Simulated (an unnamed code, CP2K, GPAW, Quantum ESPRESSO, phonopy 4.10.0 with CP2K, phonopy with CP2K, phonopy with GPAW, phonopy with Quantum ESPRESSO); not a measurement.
# SrLiI3 (Pm-3m): modes at Γ in several programs, part 3 of 3

Wanted: relaxed cell and Γ modes of SrLiI3 (Pm-3m), from more than one program.

Quantum ESPRESSO 7.5; DFT LDA, plane waves, GBRV ultrasoft pseudopotentials (first level; the others are named where they enter).

So far, highest optical zone-centre mode (no LO-TO term) (cm⁻¹): step 5 (force constants by phonopy, Quantum ESPRESSO LDA (own cell)) 166; step 8 (force constants by phonopy, GPAW LDA (own cell)) 165; step 11 (force constants by phonopy, GPAW LDA dzp) 166.

The structure was built from a prototype and need not be the compound's stable phase.

## (14) Force constants by phonopy, CP2K GFN1-xTB

Level of this step: GFN1-xTB tight binding, periodic (phonopy 4.10.0 with CP2K).

File phonons.py:

```python
import numpy as np
import phonopy

ph = phonopy.load('phonopy_disp.yaml', produce_fc=False, is_nac=False)
f = np.load('forces.npy')
ph.forces = f - f.mean(axis=1, keepdims=True)
ph.produce_force_constants()
ph.symmetrize_force_constants()
ph.run_qpoints([[0, 0, 0]])
print('THz', np.round(ph.qpoints.frequencies[0], 3))
ph.set_irreps([0, 0, 0], degeneracy_tolerance=0.05)
ph.show_irreps()
```

On the command line:

```sh
> python phonons.py
```

The program printed:

```text
THz [-4.135 -4.135 -4.135 -0.773 -0.773 -0.773 -0.    -0.     0.     1.053
  1.053  1.053  5.725  5.725  5.725]

-------------------------------
  Irreducible representations
-------------------------------
q-point: [0. 0. 0.]
Point group: m-3m
Point group at q-point: m-3m

Original rotation matrices:

     1         2         3         4         5         6
 --------  --------  --------  --------  --------  --------
  1  0  0  -1  0  0   0 -1  0   0  1  0  -1  0  0   1  0  0
  0  1  0   0 -1  0   1  0  0  -1  0  0   0 -1  0   0  1  0
  0  0  1   0  0 -1   0  0  1   0  0 -1   0  0  1   0  0 -1

     7         8         9        10        11        12
 --------  --------  --------  --------  --------  --------
[...]
13        14        15        16        17        18
 --------  --------  --------  --------  --------  --------
[...]
37        38        39        40        41        42
[...]
43        44        45        46        47        48
[...]
Transformation matrix:

 1.000  0.000  0.000
 0.000  1.000  0.000
[...]
C2        sgd       C3        S6        C4        S4
[...]
C3        S6        C2        sgd       C3        S6
[...]
C4        S4        C3        S6        C4        S4
[...]
C3        S6        C2        sgd       C3        S6
 --------  --------  --------  --------  --------  --------
[...]
C2        sgd       C3        S6        C4        S4
 --------  --------  --------  --------  --------  --------
[...]
0  0 -1   0  0  1   0  0 -1   0  0  1   0  0 -1   0  0  1
  0 -1  0   0  1  0  -1  0  0   1  0  0   0  1  0   0 -1  0

Character table:

  1 (  -4.135): T1u
    ( 3,   0.0) ( 3, 180.0) ( 1,   0.0) ( 1, 180.0) ( 1, 180.0) ( 1,   0.0)
    ( 1,   0.0) ( 1, 180.0) ( 1, 180.0) ( 1,   0.0) ( 1, 180.0) ( 1,   0.0)
    ( 1, 180.0) ( 1,   0.0) ( 1, 180.0) ( 1,   0.0) ( 0,   0.0) ( 0,   0.0)
[...]
4 (  -0.773): T2u
[...]
7 (  -0.000): T1u
[...]
10 (   1.053): T1u
[...]
13 (   5.725): T1u
[...]
( 0,   0.0) ( 0,   0.0) ( 1, 180.0) ( 1,   0.0) ( 0,   0.0) ( 0,   0.0)
    ( 1, 180.0) ( 1,   0.0) ( 0,   0.0) ( 0,   0.0) ( 1,   0.0) ( 1, 180.0)
```

Worked out from the results:

```yaml
highest_optical_zone_centre_mode_no_lo_to_term: 190.9 cm⁻¹
lowest_optical_zone_centre_mode: -137.9 cm⁻¹
```

No LO-TO term; unit eigenvectors of the mass-weighted matrix. The modes at Γ (shares of kinetic energy by element, %) (negative means imaginary):

| mode | frequency (cm⁻¹) | symmetry | Li % | Sr % | I % |
| --- | --- | --- | --- | --- | --- |
| 1 | -137.9 | T1u | 97 | 0 | 3 |
| 2 | -137.9 | T1u | 97 | 0 | 3 |
| 3 | -137.9 | T1u | 97 | 0 | 3 |
| 4 | -25.8 | T2u | 0 | 0 | 100 |
| 5 | -25.8 | T2u | 0 | 0 | 100 |
| 6 | -25.8 | T2u | 0 | 0 | 100 |
| 7 | 0.0 | T1u | 1 | 18 | 80 |
| 8 | 0.0 | T1u | 1 | 18 | 80 |
| 9 | 0.0 | T1u | 1 | 18 | 80 |
| 10 | 35.1 | T1u | 1 | 34 | 65 |
| 11 | 35.1 | T1u | 1 | 34 | 65 |
| 12 | 35.1 | T1u | 1 | 34 | 65 |
| 13 | 190.9 | T1u | 0 | 47 | 53 |
| 14 | 190.9 | T1u | 0 | 47 | 53 |
| 15 | 190.9 | T1u | 0 | 47 | 53 |

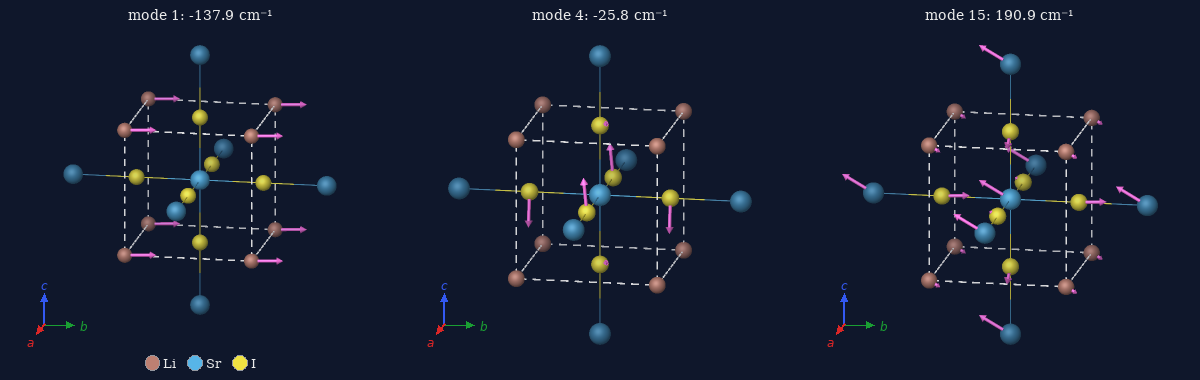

Displacement patterns of modes 1, 4 and 15 at Γ; arrows are exaggerated. Some periodic images of atoms are drawn too.

The highest optical mode goes from 166 cm⁻¹ in the first level to 191 cm⁻¹ in the same cell, which was relaxed with LDA and not with GFN1-xTB.

## (15) The two compared: Quantum ESPRESSO LDA GBRV ultrasoft 45 (own cell) and CP2K GFN1-xTB

Worked out from the results:

- root-mean-square difference: 14.55 cm⁻¹
- largest difference: 25.26 cm⁻¹

Optical modes, paired by symmetry label. Frequencies side by side, by row:

| q (reciprocal lattice) | mode | Quantum ESPRESSO LDA GBRV ultrasoft 45 (own cell) (cm⁻¹) | CP2K GFN1-xTB (cm⁻¹) |
| --- | --- | --- | --- |
| 0 0 0 | 1 | -152.3 | -137.9 |
| 0 0 0 | 2 | -152.3 | -137.9 |
| 0 0 0 | 3 | -152.3 | -137.9 |
| 0 0 0 | 4 | -26.29 | -25.79 |
| 0 0 0 | 5 | -26.29 | -25.79 |
| 0 0 0 | 6 | -26.29 | -25.79 |
| 0 0 0 | 10 | 33.45 | 35.14 |
| 0 0 0 | 11 | 33.45 | 35.14 |
| 0 0 0 | 12 | 33.45 | 35.14 |
| 0 0 0 | 13 | 165.7 | 190.9 |
| 0 0 0 | 14 | 165.7 | 190.9 |
| 0 0 0 | 15 | 165.7 | 190.9 |

The largest difference on the solved modes is 25.3 cm⁻¹, 15 % of the first level's highest frequency, on a mode that goes from 166 to 191 cm⁻¹.

## (16) The ladder

Results are set side by side.

Optical modes at the zone centre, no LO-TO term. Levels:

```
                                            level  volume (Å³/atom)  highest (cm⁻¹)  median (cm⁻¹)  lowest optical (cm⁻¹)  imaginary modes
Quantum ESPRESSO LDA GBRV ultrasoft 45 (own cell)             47.54           165.7            3.6                 -152.3                6
                          GPAW LDA 650 (own cell)             47.82           165.2            3.3                 -152.6                6
                                     GPAW LDA dzp             47.54           166.4          -46.7                   -178                9
                                    CP2K GFN1-xTB             47.54           190.9            4.7                 -137.9                6
```

The highest mode spans 165.2 to 190.9 cm⁻¹ over the rows.

## (17) Outcome

| Property | Result |
| --- | --- |
| space group after relaxation | Pm-3m |
| highest and lowest optical mode, Quantum ESPRESSO LDA GBRV ultrasoft 45 (own cell) | 166 and -152 cm⁻¹ |
| highest and lowest optical mode, GPAW LDA 650 (own cell) | 165 and -153 cm⁻¹ |
| highest and lowest optical mode, GPAW LDA dzp | 166 and -178 cm⁻¹ |
| highest and lowest optical mode, CP2K GFN1-xTB | 191 and -138 cm⁻¹ |
| highest optical zone-centre mode (no LO-TO term) (first level) | 165.7 cm⁻¹ |

**Reading.** With Quantum ESPRESSO LDA the optical modes of SrLiI3 at the zone centre run from 152i to 166 cm⁻¹, so the structure is a saddle point at this level. Without the LO-TO term the highest polar mode is the transverse one. In the first level's cell, CP2K GFN1-xTB misses Quantum ESPRESSO LDA GBRV ultrasoft 45 by 8.8 %, and GPAW LDA dzp, the farthest, misses it by 24 % of its highest frequency (root mean square). Each in its own relaxed cell, GPAW LDA 650 misses Quantum ESPRESSO LDA GBRV ultrasoft 45 by 0.23 % of its highest frequency (root mean square). Of the further levels GPAW LDA 650 (own cell) and CP2K GFN1-xTB stand closest, 9.0 % apart by the same measure. Imaginary modes count as negative numbers here; near zero a small change of the force constants moves a frequency far, so these shares overstate differences in soft modes and another measure could rank the levels otherwise. The forces of GPAW LDA dzp don't sum to zero, a ripple of the grid, which takes part in the differences above. Where modes are paired by rank, a crossing of modes can hide larger changes than these shares show. Every level has imaginary modes at the zone centre, so this structure is a saddle point. No LO-TO term was added to the displaced-cell results, so polar modes near Γ lack their splitting. Fitted and semiempirical models are trusted only near the systems that they were fitted to. These are harmonic frequencies at zero temperature: anharmonic shifts and linewidths and thermal expansion are left out. Spin-orbit coupling is left out, which can matter for the heavy elements here. The unnamed code's run uses PAW files made for PBE under another functional. The structure is a hypothetical one, built on a prototype.

Measured cost of this study's runs, whether or not they are used above (SrLiI3, 5 atoms, k-mesh 4×4×4), on shared hosts:

| program | run | level | cutoff | basis | supercell | hardware | wall time |
| --- | --- | --- | --- | --- | --- | --- | --- |
| unnamed code | SCF | LDA | 420 eV | – | – | 2 threads of Arm Neoverse V2 | 3.2 s |

[Host names and launcher messages were left out of these logs when they were recorded.]

[Logs are printed without paths, hosts, clocks, repeated set-up lines and the standing remarks that a program may print on its own settings, such as how far it seeks lower states.]

[Hosts, paths, dates, database ids (printed as entryN), source tags and the programs' standing remarks are cut or masked in the printed files.]
